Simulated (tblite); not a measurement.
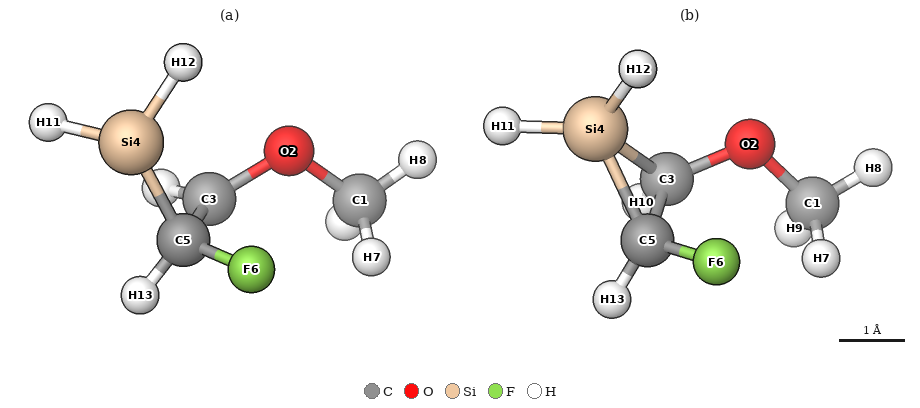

The structure of C3H7FOSi before (left) and after (right) a relaxation, at one scale.

The picture is a ball-and-stick view, seen at a tilt.

All numbers below come from GFN2-xTB geometry optimisation, gas phase in tblite 0.8.0. 

What changed between the two?

After 67 geometry steps the energy has fallen by 1.425 eV. The atom that moves furthest after the best rigid fit is H10 (0.40 Å). Largest moves by element: H 0.40 Å, Si 0.37 Å, C 0.32 Å, F 0.15 Å, O 0.11 Å. Near-neighbour distances that change, for instance: C3–Si4 2.261 → 1.897 Å, Si4–C5 1.758 → 1.900 Å, C3–C5 1.475 → 1.544 Å, Si4–H12 1.499 → 1.444 Å. Among the angles between lasting bonds that change: C3–C5–Si4 88.3° → 65.9°, Si4–C5–H13 114.3° → 124.1°, H11–Si4–H12 112.4° → 122.1°.

The GFN2-xTB geometry optimisation behind this (13 atoms in its input) needed 0.52 s on one thread of Intel Xeon Platinum 8488C, with a peak memory of 0.18 GiB. The host was shared with other jobs, which can slow a run.
